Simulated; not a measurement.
Run report: Nb2HN, geometry relaxation (part 1 of 3)

Nb2HN (slab, 4 atoms in the cell), computed with DFT PBE+D3(BJ), scalar-relativistic, plane waves, PAW, PAW set soft_1, spin-polarised.

The input holds or restrains some coordinates. Forces given for the steps count only the free coordinates.

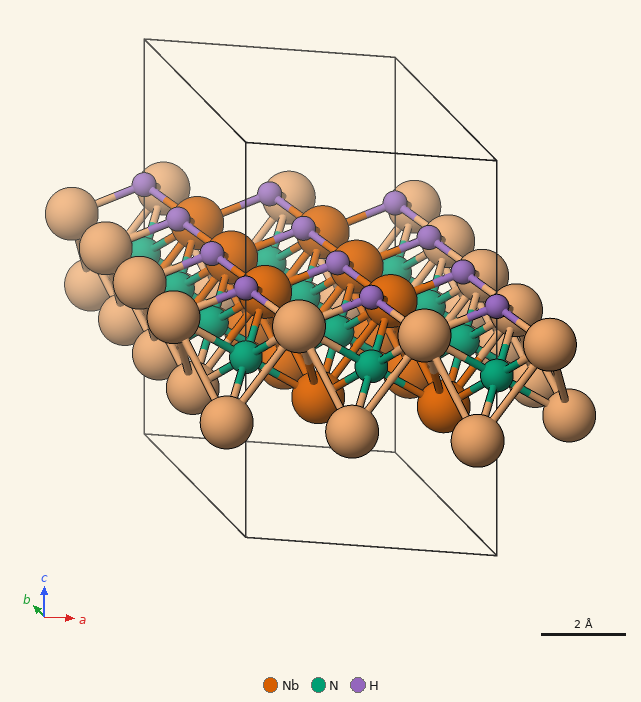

The starting structure (ball-and-stick view of the 2 × 3 repeat of the cell, with the vacuum cut short, seen slightly off an axis; neighbours outside the cell are drawn fainter). An atom can appear more than once, as a periodic image.

**Input**
```yaml
crystal:
  lattice:
    - [3.1149508251, 0.0, 0.0]
    - [-1.5574754126, 2.6976265461, 0.0]
    - [0.0, 0.0, 17.7644701607]
  atoms:
    - { symbol: Nb, position: [0.3333333333, 0.6666666667, 0.3526404167] }
    - { symbol: Nb, position: [0.6666666667, 0.3333333333, 0.2251685507] }
    - { symbol: "N", position: [0.0, 0.0, 0.2889044837] }
    - { symbol: H, position: [1.0, 1.0, 0.3859718017], spin: 1.0 }
basis:
  ecutwfc: 420
kpoints:
  mp_grid: { grid: [9, 9, 1] }
hamiltonian:
  xc: pbe
  pseudopotentials: { kind: paw, paw: { folder: soft_1 } }
  dispersion: d3bj
scf:
  occupations: { method: gaussian, width: 0.1 }
output:
  forces: true
  eigenvalues: true
  populations: true
  write_density: true
  write_potential: true
  elf: true
  volumetric_format: npy
magnetization:
  spin_polarized: true
relax:
  adjacent_minimum: "off"
  f_tol: 0.025
  max_steps: 16
  constraints: [{ sites: [0, 1, 2] }, { sites: [3], fix: xy }]
efield:
  axis: 3
  dipole_correction: true
  ramp_width: 0.04
```

Machine: 1 thread of Intel Xeon (Granite Rapids), 32 GiB of memory available, shared host.

Launched with:
```bash
dft run input.yaml --threads 1 --pin off --max-ram 3072MiB --backend cpu --events-out ev --progress --plain --runs-dir out
```

**Log**
```
Engine: dft, x86_64-unknown-linux-gnu
Pseudopotentials: kind: paw
Pseudopotential: Nb, paw, valence charge 13, recommended cutoff 420 eV (normal), [file]
Pseudopotential: N, paw, valence charge 5, recommended cutoff 420 eV (normal), [file]
Pseudopotential: H, paw, valence charge 1, recommended cutoff 420 eV (normal), [file]
Functional definition: PBE
  parameter kappa = 0.804
  parameter beta = 0.06672455060314922
  exchange = pbe_x(kappa = kappa, mu = beta*pi^2/3)
  correlation = pbe_c(beta = beta)
Crystal: 4 atoms, lattice volume = 149.274 Å³
Basis set: ecut = 420 eV, 2891 PW (Γ), exchange–correlation on 48×48×240 points (8 copies of the dense FFT grid, shifted against one another)
Bands: 21, of which v1, the nominal top of the filled ones, is band 16 counted from 1 (15 counted from 0)
Symmetry: 6 space group operations
k-points: 12 of 81 (time reversal used)
Non-local potential: Nb, projectors of the file, l = 0: 3, l = 1: 2, l = 2: 2, l = 3: 1
Non-local potential: N, projectors of the file, l = 0: 2, l = 1: 2, l = 2: 1
Non-local potential: H, projectors of the file, l = 0: 2, l = 1: 1
PAW form: soft (Blöchl's): semilocal exchange-correlation on the pseudo side does not see the compensation charge
PAW one-centre angular grid: Nb, 590 points (default); XC on 64 Gauss nodes
PAW one-centre angular grid: N, 110 points (default); XC on 64 Gauss nodes
PAW one-centre angular grid: H, 110 points (default); XC on 64 Gauss nodes
Initial density: superposition of atomic densities (neutral atoms: chi_scale 0, normalization atom)
Starting moments: Σ|m| = 1 μB on 1 of 4 sites
Initial wavefunctions: pseudopotential atomic-orbital guess
Functional: x = pbe(κ = 0.804, μ = 0.2195149727645171), c = pbe(β = 0.06672455060314922)
SCF iter   1: F=—  HF=-9509.126336 eV  |F-HF|=—  |Δ(HF+E_count)|=         —  Δρ=5.10e-2 (↑4.58e-2 ↓5.10e-2)  dr2=2.20e1  dr2_m=2.25e-1  M=0.120 μB ∫|m|=0.262 μB  β_m=0.30  ethr=3.10e-3  p=0.000 e·Å  D=5.58e-6 V/Å  ΔV_dip=-0.00 eV  dr2_dipole=2.42e-1  V_vac-E_F(+/−)=5.93/5.93 eV  ⟨swp⟩=8.2  Hψ=3024  notcnv=0
efield: sawtooth ramp at fractional position 0.7856 (placed from the atoms, in the widest stretch of the axis that holds none; the zero of the levels goes with the place), width 0.0400; the density the first Hamiltonian is built on has a dipole p = 0.000 e·Å; the dipole correction subtracts the counter field D = 5.58e-6 V/Å, which shifts the + side's vacuum level by -0.00 eV against the − side's; the planar-averaged density in the ramp window peaks in size at 3.3e-6 e/Å³
preconditioner: auto → LDOS  [metal: Δε(μ)=0.037 eV  Ē_g=7.559 eV  σ=0.100 eV  W_gap=0.21  n_scr=10 (ndim 8)  ℏωp=11.4 eV  f_vac=0.608  D(μ)=3.10/eV (n_scr^D=10)]
spin=Collinear: LDOS preconditioning applied to the charge; magnetization (m = ρ↑ − ρ↓) channel mixes plain (no charge-response kernel on spin).
SCF iter   2: F=—  HF=-9506.775577 eV  |F-HF|=—  |Δ(HF+E_count)|=    2.35e0  Δρ=3.56e-2 (↑3.02e-2 ↓3.56e-2)  dr2=1.11e1  dr2_m=1.59e-1  M=0.053 μB ∫|m|=0.167 μB  β_m=0.30  ethr=3.10e-3  p=0.023 e·Å  D=2.76e-2 V/Å  ΔV_dip=-0.49 eV  dr2_dipole=5.66e-1  V_vac-E_F(+/−)=5.21/5.70 eV  ⟨swp⟩=3.8  Hψ=1291  notcnv=0  defer=14  κ⁻¹=1.0e0(r=1)
preconditioner: auto → none  [insulator: Δε(μ)=0.104 eV  Ē_g=8.687 eV  σ=0.100 eV  W_gap=0.54  n_scr=10 (ndim 8)  ℏωp=12.2 eV  f_vac=0.611  D(μ)=2.09/eV (n_scr^D=8)  ε∞_Penn≈3.0]
SCF iter   3: F=—  HF=-9514.437699 eV  |F-HF|=—  |Δ(HF+E_count)|=    7.66e0  Δρ=5.04e-2 (↑5.04e-2 ↓4.73e-2)  dr2=1.82e2  dr2_m=4.57e-2  M=0.585 μB ∫|m|=0.586 μB  β_m=0.30  ethr=3.10e-3  p=-0.372 e·Å  D=-4.51e-1 V/Å  ΔV_dip=8.01 eV  dr2_dipole=5.65e1  V_vac-E_F(+/−)=9.30/1.29 eV  ⟨swp⟩=6.7  Hψ=2160  notcnv=0  defer=14  κ⁻¹=9.3e-3(r=2)
SCF iter   4: F=—  HF=-9504.899337 eV  |F-HF|=—  |Δ(HF+E_count)|=    9.54e0  Δρ=1.17e-2 (↑1.17e-2 ↓1.14e-2)  dr2=3.76e-1  dr2_m=8.01e-2  M=0.094 μB ∫|m|=0.119 μB  β_m=0.30  ethr=3.10e-3  p=0.007 e·Å  D=8.60e-3 V/Å  ΔV_dip=-0.15 eV  dr2_dipole=5.91e-2  V_vac-E_F(+/−)=4.79/4.94 eV  ⟨swp⟩=4.6  Hψ=1443  notcnv=0  defer=11  κ⁻¹=1.6e-4(r=3)
SCF iter   5: F=—  HF=-9504.979832 eV  |F-HF|=—  |Δ(HF+E_count)|=   8.05e-2  Δρ=8.00e-3 (↑7.44e-3 ↓8.00e-3)  dr2=1.11e-1  dr2_m=4.67e-2  M=0.071 μB ∫|m|=0.094 μB  β_m=0.30  ethr=1.18e-3  p=0.025 e·Å  D=3.03e-2 V/Å  ΔV_dip=-0.54 eV  dr2_dipole=1.47e-2  V_vac-E_F(+/−)=4.31/4.85 eV  ⟨swp⟩=2.2  Hψ=895  notcnv=0  defer=13  κ⁻¹=1.2e-4(r=4)
SCF iter   6: F=—  HF=-9505.041195 eV  |F-HF|=—  |Δ(HF+E_count)|=   6.14e-2  Δρ=5.24e-3 (↑4.46e-3 ↓5.24e-3)  dr2=2.25e-2  dr2_m=2.71e-2  M=0.059 μB ∫|m|=0.076 μB  β_m=0.30  ethr=3.46e-4  p=0.022 e·Å  D=2.67e-2 V/Å  ΔV_dip=-0.47 eV  dr2_dipole=1.84e-3  V_vac-E_F(+/−)=4.35/4.82 eV  ⟨swp⟩=2.0  Hψ=798  notcnv=0  defer=13  κ⁻¹=1.9e-5(r=5)
SCF iter   7: F=—  HF=-9505.063532 eV  |F-HF|=—  |Δ(HF+E_count)|=   2.23e-2  Δρ=3.54e-3 (↑3.54e-3 ↓3.39e-3)  dr2=1.79e-3  dr2_m=1.56e-2  M=0.047 μB ∫|m|=0.061 μB  β_m=0.30  ethr=7.04e-5  p=0.018 e·Å  D=2.18e-2 V/Å  ΔV_dip=-0.39 eV  dr2_dipole=5.14e-5  V_vac-E_F(+/−)=4.35/4.74 eV  ⟨swp⟩=2.1  Hψ=716  notcnv=0  defer=13  κ⁻¹=4.7e-6(r=6)
SCF iter   8: F=—  HF=-9505.073875 eV  |F-HF|=—  |Δ(HF+E_count)|=   1.03e-2  Δρ=2.63e-3 (↑2.63e-3 ↓2.56e-3)  dr2=7.64e-4  dr2_m=9.05e-3  M=0.038 μB ∫|m|=0.050 μB  β_m=0.38  ethr=5.61e-6  p=0.018 e·Å  D=2.22e-2 V/Å  ΔV_dip=-0.39 eV  dr2_dipole=1.86e-4  V_vac-E_F(+/−)=4.35/4.74 eV  ⟨swp⟩=3.2  Hψ=960  notcnv=0  defer=13
Mixer restart at iter 8: flushing history
spin-set hold released at iteration 8 (site moments contracting): the magnetisation degrees of freedom join the quasi-Newton model from the next iteration; the mixer history was flushed
SCF iter   9: F=—  HF=-9505.081830 eV  |F-HF|=—  |Δ(HF+E_count)|=   7.95e-3  Δρ=1.98e-3 (↑1.86e-3 ↓1.98e-3)  dr2=3.63e-2  dr2_m=4.37e-3  M=0.028 μB ∫|m|=0.038 μB  β_m=0.39  ethr=2.39e-6  p=0.024 e·Å  D=2.86e-2 V/Å  ΔV_dip=-0.51 eV  dr2_dipole=1.14e-2  V_vac-E_F(+/−)=4.28/4.79 eV  ⟨swp⟩=3.3  Hψ=902  notcnv=0  defer=13  κ⁻¹=1.0e0(r=1)
density mixer auto → broyden: no gap read (density of states about μ 1.57 of a free-electron gas's, 10 screened modes)
SCF iter  10: F=—  HF=-9505.081122 eV  |F-HF|=—  |Δ(HF+E_count)|=   7.08e-4  Δρ=1.76e-3 (↑1.76e-3 ↓1.71e-3)  dr2=6.15e-3  dr2_m=3.96e-3  M=0.027 μB ∫|m|=0.036 μB  β_m=1.20  ethr=2.39e-6  p=0.017 e·Å  D=2.09e-2 V/Å  ΔV_dip=-0.37 eV  dr2_dipole=1.91e-3  V_vac-E_F(+/−)=4.35/4.72 eV  ⟨swp⟩=2.8  Hψ=911  notcnv=0  defer=13  κ⁻¹=4.2e-3(r=2)
SCF iter  11: F=—  HF=-9505.086326 eV  |F-HF|=—  |Δ(HF+E_count)|=   5.20e-3  Δρ=7.63e-5 (↑4.60e-5 ↓7.63e-5)  dr2=4.64e-5  dr2_m=2.46e-6  M=0.004 μB ∫|m|=0.007 μB  β_m=1.20  ethr=2.39e-6  p=0.019 e·Å  D=2.32e-2 V/Å  ΔV_dip=-0.41 eV  dr2_dipole=9.05e-7  V_vac-E_F(+/−)=4.33/4.74 eV  ⟨swp⟩=3.3  Hψ=1063  notcnv=0  defer=13  κ⁻¹=3.6e-4(r=3)
SCF iter  12: F=—  HF=-9505.086355 eV  |F-HF|=—  |Δ(HF+E_count)|=   2.90e-5  Δρ=3.72e-5 (↑3.72e-5 ↓3.21e-5)  dr2=4.03e-6  dr2_m=7.11e-7  M=0.003 μB ∫|m|=0.004 μB  β_m=0.81  ethr=4.88e-8  p=0.019 e·Å  D=2.31e-2 V/Å  ΔV_dip=-0.41 eV  dr2_dipole=7.70e-8  V_vac-E_F(+/−)=4.33/4.74 eV  ⟨swp⟩=20.2  Hψ=5693  notcnv=0  κ⁻¹=8.0e-5(r=4)
SCF iter  13: F=—  HF=-9505.086377 eV  |F-HF|=—  |Δ(HF+E_count)|=   2.14e-5  Δρ=2.03e-5 (↑2.03e-5 ↓1.99e-5)  dr2=6.65e-7  dr2_m=2.83e-7  M=0.002 μB ∫|m|=0.003 μB  β_m=0.70  ethr=1.26e-8  p=0.019 e·Å  D=2.31e-2 V/Å  ΔV_dip=-0.41 eV  dr2_dipole=2.59e-9  V_vac-E_F(+/−)=4.33/4.74 eV  ⟨swp⟩=13.0  Hψ=4561  notcnv=0  κ⁻¹=4.7e-6(r=5)
SCF iter  14: F=—  HF=-9505.086396 eV  |F-HF|=—  |Δ(HF+E_count)|=   1.97e-5  Δρ=6.00e-6 (↑5.80e-6 ↓6.00e-6)  dr2=3.57e-8  dr2_m=2.80e-8  M=0.001 μB ∫|m|=0.001 μB  β_m=0.87  ethr=2.08e-9  p=0.019 e·Å  D=2.31e-2 V/Å  ΔV_dip=-0.41 eV  dr2_dipole=2.68e-10  V_vac-E_F(+/−)=4.33/4.74 eV  ⟨swp⟩=13.0  Hψ=4528  notcnv=0  κ⁻¹=2.4e-7(r=6)
SCF iter  15: F=-9505.086400 eV  HF=-9505.086399 eV  |F-HF|=8.77e-7  |Δ(HF+E_count)|=   2.92e-6  Δρ=2.75e-6 (↑2.49e-6 ↓2.75e-6)  dr2=9.24e-9  dr2_m=4.83e-9  M=0.000 μB ∫|m|=0.001 μB  ethr=1.12e-10  p=0.019 e·Å  D=2.31e-2 V/Å  ΔV_dip=-0.41 eV  dr2_dipole=2.43e-10  V_vac-E_F(+/−)=4.33/4.74 eV  ⟨swp⟩=10.9  Hψ=3670  notcnv=0
WARN: the starting moments were not kept: the SCF closed with an absolute magnetisation of 5.0e-4 μB, where they sum to 1 μB in size (1 site). That is at most 0.1 of that sum. Measured as dr2_m measures the in/out step, that magnetisation stands 2.6e-8 eV from none, at or under the dr2_threshold of 1.6e-5 eV: it is no larger than a step whose dr2_m would equal this threshold. The system may hold no moment; this SCF shows only that its start led to no more than that. To try another start: raise the starting moments (crystal.atoms[].spin, magnetization.per_species, magnetization.initial_magnetization, or on a non-collinear deck that types none of these the spinor_matrix: blocks that start its atoms; where the total moment is fixed, keep their sum and leave initial_magnetization as it is; typed ones take the place of any that the run laid by itself, positive ones on a crystal's lanthanoids without a Hubbard term where scf.initial_density.shell_occupations: [] is typed) or, if the notice of its spin-set hold's release reads "site moments contracting" or "site moments show no strong build", lengthen the hold (scf.mixing.spin_hold: { on: { confirm: 4 } }). Each may lead to a state that holds a moment. A second SCF, from the converged charge density, with the starting moments and any scf.initial_density.shell_occupations laid on it anew, would have followed, and was not run: the deck does not ask for one (magnetization.retry_lost_moments is false, the default). To let it run, set magnetization.retry_lost_moments: true and run the deck again, where that key's refused combinations let it; where memory then withholds it, that run's warning says so.
SCF 1 converged in 15 iterations: F = -9505.086400 eV  dr2 = 9.24e-9
  greatest PAW one-centre occupation: 0.998 electrons in one spin orbital (limit 2), on the Nb atom at site 0 (counted from 0), in its partial waves of l = 0
relax step   1: F+E_penalty+E_count = -9505.08640016 eV  Δ(F+E_penalty+E_count) = +0.000e0 eV  max|allowed force component| = 3.022e0 eV/Å  Δτ_max = 0.0000 Å  (15 SCF iters, dr2 threshold 1.56e-5 eV, accepted)
Initial density: handed on by an earlier stage of this run
Starting moments: Σ|m| = 1 μB on 1 of 4 sites; this step starts from the density that it was given
Initial wavefunctions: those handed on with the density
iter 1 solved again at ethr=1.63e-4 eV; its pass at ethr=3.10e-3 eV (dr2=5.21e-2 eV) is discarded
SCF iter   1: F=—  HF=-9505.446289 eV  |F-HF|=—  |Δ(HF+E_count)|=         —  Δρ=9.45e-3 (↑3.53e-3 ↓9.45e-3)  dr2=4.76e-2  dr2_m=5.48e-2  M=0.017 μB ∫|m|=0.092 μB  β_m=0.30  ethr=1.63e-4  p=0.019 e·Å  D=2.31e-2 V/Å  ΔV_dip=-0.41 eV  dr2_dipole=6.27e-4  V_vac-E_F(+/−)=4.35/4.76 eV  ⟨swp⟩=2.0  Hψ=2197  notcnv=0  defer=11
efield: sawtooth ramp at fractional position 0.7856 (handed on by an earlier solve), width 0.0400; the density the first Hamiltonian is built on has a dipole p = 0.019 e·Å; the dipole correction subtracts the counter field D = 2.31e-2 V/Å, which shifts the + side's vacuum level by -0.41 eV against the − side's; the planar-averaged density in the ramp window peaks in size at 4.6e-6 e/Å³
preconditioner: auto → LDOS  [metal: Δε(μ)=0.082 eV  Ē_g=7.524 eV  σ=0.100 eV  W_gap=0.44  n_scr=10 (ndim 8)  ℏωp=12.2 eV  f_vac=0.618  D(μ)=1.98/eV (n_scr^D=8)]
spin=Collinear: LDOS preconditioning applied to the charge; magnetization (m = ρ↑ − ρ↓) channel mixes plain (no charge-response kernel on spin).
SCF iter   2: F=—  HF=-9505.507224 eV  |F-HF|=—  |Δ(HF+E_count)|=   6.09e-2  Δρ=6.92e-3 (↑2.78e-3 ↓6.92e-3)  dr2=1.85e-2  dr2_m=3.10e-2  M=0.013 μB ∫|m|=0.072 μB  β_m=0.65  ethr=1.49e-4  p=0.018 e·Å  D=2.17e-2 V/Å  ΔV_dip=-0.39 eV  dr2_dipole=1.89e-5  V_vac-E_F(+/−)=4.36/4.75 eV  ⟨swp⟩=2.0  Hψ=659  notcnv=0  defer=11
density mixer auto → msr1: a metal under ldos (density of states about μ 1.55 of a free-electron gas's, 10 screened modes)
SCF iter   3: F=—  HF=-9505.582062 eV  |F-HF|=—  |Δ(HF+E_count)|=   7.48e-2  Δρ=8.40e-4 (↑6.37e-4 ↓8.40e-4)  dr2=5.68e-4  dr2_m=7.05e-4  M=0.004 μB ∫|m|=0.019 μB  β_m=0.72  ethr=5.77e-5  p=0.017 e·Å  D=2.05e-2 V/Å  ΔV_dip=-0.36 eV  dr2_dipole=5.34e-5  V_vac-E_F(+/−)=4.38/4.74 eV  ⟨swp⟩=3.0  Hψ=848  notcnv=0  defer=11
SCF iter   4: F=—  HF=-9505.583772 eV  |F-HF|=—  |Δ(HF+E_count)|=   1.71e-3  Δρ=1.85e-4 (↑1.85e-4 ↓1.40e-4)  dr2=3.78e-5  dr2_m=2.56e-5  M=0.002 μB ∫|m|=0.007 μB  β_m=0.77  ethr=1.77e-6  p=0.017 e·Å  D=2.10e-2 V/Å  ΔV_dip=-0.37 eV  dr2_dipole=2.00e-6  V_vac-E_F(+/−)=4.36/4.73 eV  ⟨swp⟩=3.1  Hψ=1021  notcnv=0  defer=12
iter 5 did not close the SCF: its close was put off for a magnetic moment that had not settled (scf_convergence_deferred on its scf_iter line)
SCF iter   5: F=-9505.583840 eV  HF=-9505.583848 eV  |F-HF|=8.17e-6  |Δ(HF+E_count)|=   7.63e-5  Δρ=6.64e-5 (↑6.64e-5 ↓6.25e-5)  dr2=1.93e-5  dr2_m=3.93e-6  M=0.001 μB ∫|m|=0.004 μB  β_m=0.79  ethr=1.18e-7  p=0.018 e·Å  D=2.13e-2 V/Å  ΔV_dip=-0.38 eV  dr2_dipole=1.18e-6  V_vac-E_F(+/−)=4.36/4.74 eV  ⟨swp⟩=19.8  Hψ=5747  notcnv=0
iter 6 did not close the SCF: its close was put off for a magnetic moment that had not settled (scf_convergence_deferred on its scf_iter line)
SCF iter   6: F=-9505.583855 eV  HF=-9505.583857 eV  |F-HF|=1.55e-6  |Δ(HF+E_count)|=   8.66e-6  Δρ=2.67e-5 (↑2.56e-5 ↓2.67e-5)  dr2=2.92e-6  dr2_m=6.84e-7  M=0.001 μB ∫|m|=0.002 μB  β_m=0.82  ethr=6.02e-8  p=0.018 e·Å  D=2.13e-2 V/Å  ΔV_dip=-0.38 eV  dr2_dipole=4.90e-7  V_vac-E_F(+/−)=4.36/4.74 eV  ⟨swp⟩=12.2  Hψ=4893  notcnv=0
iter 7 did not close the SCF: its close was put off for a magnetic moment that had not settled (scf_convergence_deferred on its scf_iter line)
SCF iter   7: F=-9505.583858 eV  HF=-9505.583858 eV  |F-HF|=6.41e-8  |Δ(HF+E_count)|=   1.65e-6  Δρ=8.39e-6 (↑8.39e-6 ↓7.73e-6)  dr2=7.67e-8  dr2_m=7.98e-8  M=0.000 μB ∫|m|=0.001 μB  β_m=0.91  ethr=9.12e-9  p=0.018 e·Å  D=2.13e-2 V/Å  ΔV_dip=-0.38 eV  dr2_dipole=2.74e-9  V_vac-E_F(+/−)=4.36/4.74 eV  ⟨swp⟩=10.3  Hψ=4165  notcnv=0
SCF iter   8: F=-9505.583858 eV  HF=-9505.583858 eV  |F-HF|=1.08e-8  |Δ(HF+E_count)|=   1.78e-7  Δρ=3.47e-6 (↑2.09e-6 ↓3.47e-6)  dr2=2.48e-8  dr2_m=8.39e-9  M=0.000 μB ∫|m|=0.000 μB  ethr=2.40e-10  p=0.018 e·Å  D=2.13e-2 V/Å  ΔV_dip=-0.38 eV  dr2_dipole=4.17e-9  V_vac-E_F(+/−)=4.36/4.74 eV  ⟨swp⟩=8.4  Hψ=3820  notcnv=0
the starting moments were not kept: the SCF closed with an absolute magnetisation of 3.9e-4 μB, where they sum to 1 μB in size (1 site). That is at most 0.1 of that sum. Measured as dr2_m measures the in/out step, that magnetisation stands 1.2e-8 eV from none, at or under the dr2_threshold of 1.0e-4 eV: it is no larger than a step whose dr2_m would equal this threshold.
SCF 2 converged in 8 iterations: F = -9505.583858 eV  dr2 = 2.48e-8
[... from here on the iterations of each SCF are left out, up to the last one ...]
```

Timing: the PBE+D3(BJ) relaxation behind this (4 atoms in its input) took 35 s of wall time on one thread of Intel Xeon 6975P-C (Granite Rapids). The machine was shared, so the time is rough. The program was a development build.
